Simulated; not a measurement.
# Layer-resolved density of states of Pb(221)

The density of states of Pb(221), projected onto the atoms of each layer (PBE-D3(BJ), 18 × 6 k-points in the plane). Symbols along the top name the layers, the dashed line is the Fermi level. The brightest or darkest 1 % of values share one colour.

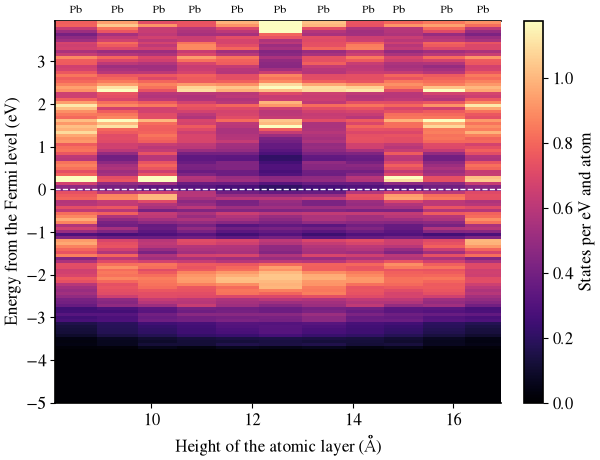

Within 1 eV of the Fermi level the lowest layer holds 0.75 states per eV and atom, the topmost 0.70 and the middle one 0.38. Near the lower face the layers keep the bulk's spacing, near the upper one they are relaxed. Spin–orbit coupling is left out.

Values given without a source come from calculations.

Cost of the run (SCF and DOS, PBE-D3(BJ), Pb, 11 atoms, k-mesh 18×6×1, cutoff 420 eV): 1.8 min of wall time on 4 threads of Intel Xeon Platinum 8488C (Sapphire Rapids), shared host.
